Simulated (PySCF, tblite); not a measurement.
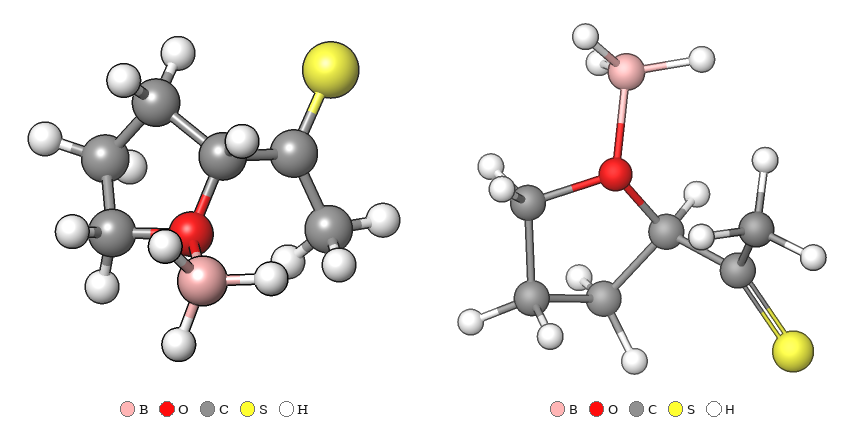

Both panels show the same species.

The computed structure is the end point of a GFN2-xTB optimisation. A GFN2-xTB frequency run at this geometry shows a minimum.

What is the molecular formula?

Answer. C6H13BOS, 22 atoms: 6 carbon, 13 hydrogen, 1 boron, 1 oxygen and 1 sulfur.

Which point group does it belong to?

Answer. C1.

More results for the same structure follow; atom numbers are the same in all pictures, views and colours differ.

## Shape

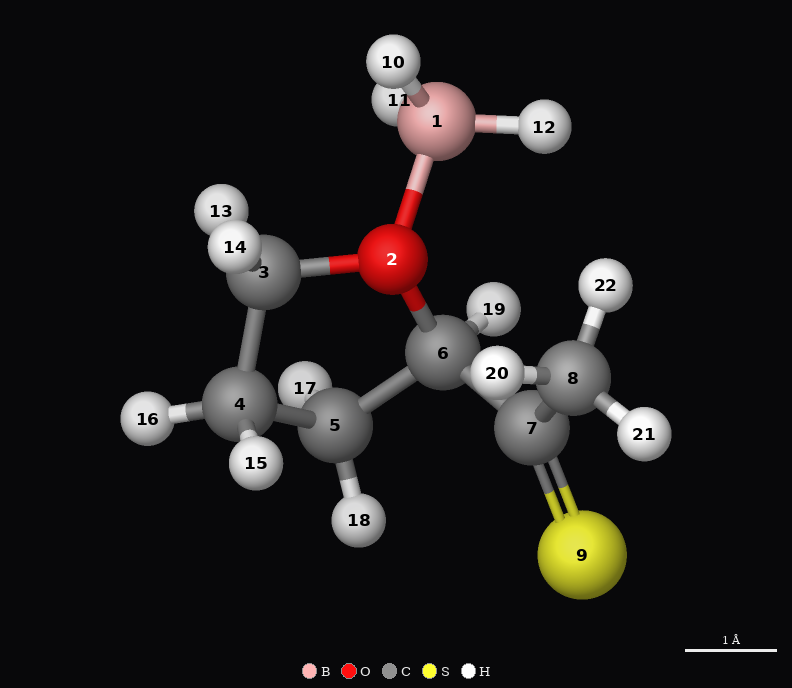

The atoms are numbered. A GFN2-xTB frequency run at this geometry shows a minimum.

Estimate the angles O2–C3–H13, O2–C3–H14, O2–C6–C5, C3–O2–C6, C3–C4–H15, C4–C3–H13, C4–C3–H14, C4–C5–C6, C5–C4–H16, C6–C7–C8, C7–C6–H19, C7–C8–H22.

```csv
angle,degrees
O2–C3–H13,109.4
O2–C3–H14,107.7
O2–C6–C5,106.2
C3–O2–C6,109.8
C3–C4–H15,110.9
C4–C3–H13,111.2
C4–C3–H14,114.3
C4–C5–C6,101.9
C5–C4–H16,113.1
C6–C7–C8,117.2
C7–C6–H19,107.3
C7–C8–H22,109.5
```

## NMR shielding

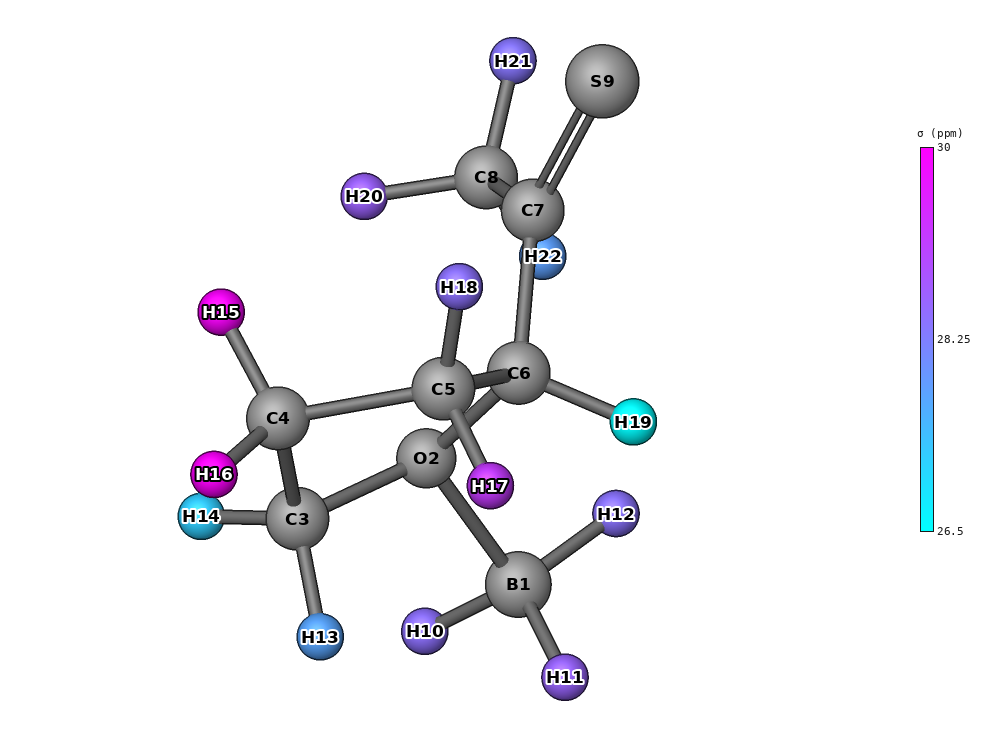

Atoms are coloured by their isotropic NMR shieldings (H only, the others grey). A GFN2-xTB frequency run at this geometry shows a minimum. Level of theory: GIAO PBE0/pcSseg-1 NMR shielding, non-relativistic, gas phase (PySCF 2.14.0).

Which H atom is the most shielded (lowest chemical shift)?

Answer. H16 (29.99 ppm).

Which H atom is the least shielded (highest chemical shift)?

Answer. H19 (26.54 ppm).

How wide is the range of H shifts?

Answer. 3.45 ppm.

Give the isotropic NMR shieldings of the H atoms atom by atom.

```tsv
atom	σ (ppm)
H10	28.45
H11	28.61
H12	28.40
H13	27.73
H14	27.18
H15	29.95
H16	29.99
H17	29.20
H18	28.44
H19	26.54
H20	28.66
H21	28.37
H22	27.79
```

## Electronic properties

A GFN2-xTB frequency run at this geometry shows a minimum. Level of theory: PBE0/pcSseg-1, gas phase (PySCF 2.14.0).

Estimate the dipole moment.

Answer. 4.11 D.

Give the HOMO energy (Kohn–Sham orbital) at this level.

Answer. −6.76 eV.

Estimate the LUMO energy (Kohn–Sham orbital).

Answer. −2.38 eV.

## Ring current

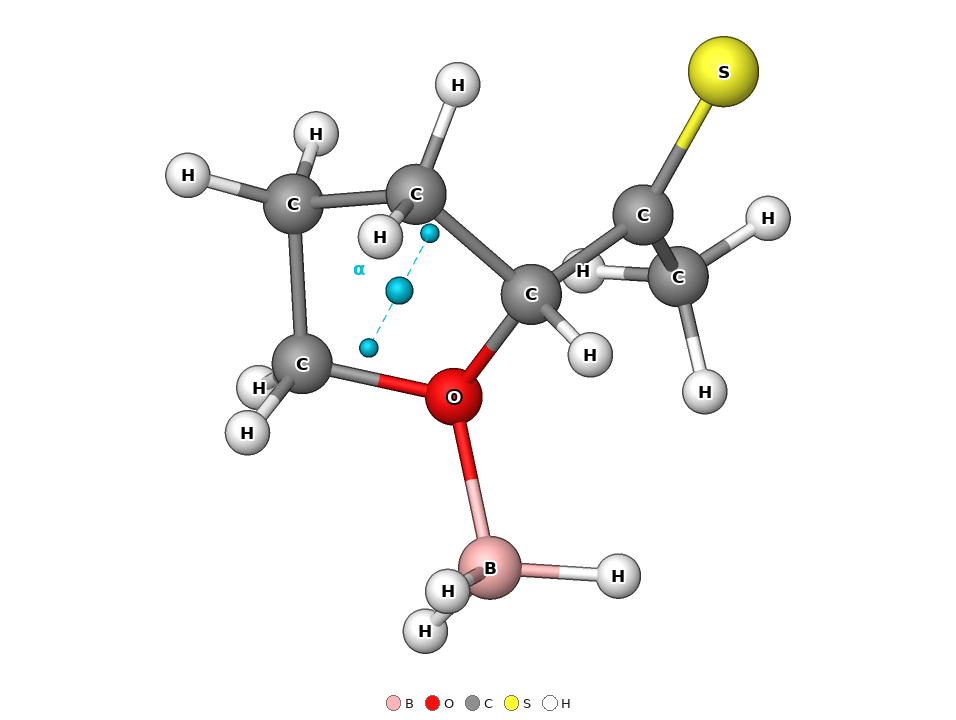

The small points mark where nucleus-independent chemical shifts (NICS) were computed: at the centre of each lettered ring and 1 Å above and below it. A GFN2-xTB frequency run at this geometry shows a minimum. Method: GIAO PBE0/pcSseg-1 NMR shielding, non-relativistic, gas phase (PySCF 2.14.0).

Give NICS(0), NICS(1) and the out-of-plane component NICS(1)zz for each ring (means of the two sides).

```
ring  members  NICS(0)  NICS(1)  NICS(1)zz
   α      C4O     −8.7     −4.1       −4.3
```

Values in ppm.

What do the values say about the ring currents?

Answer. Ring α: weak, as in a non-aromatic ring. NICS is one index among several.

The geometry is semi-empirical. Around B such bond lengths and angles can be off by a tenth of an ångström or more and by several degrees, and values that hang on the shape move with them.

Wall-clock times with 22 atoms in the input: PBE0/pcSseg-1 NMR shielding in PySCF, 87 s, on one thread of Arm Neoverse V1. The hosts were shared, so the times are rough.
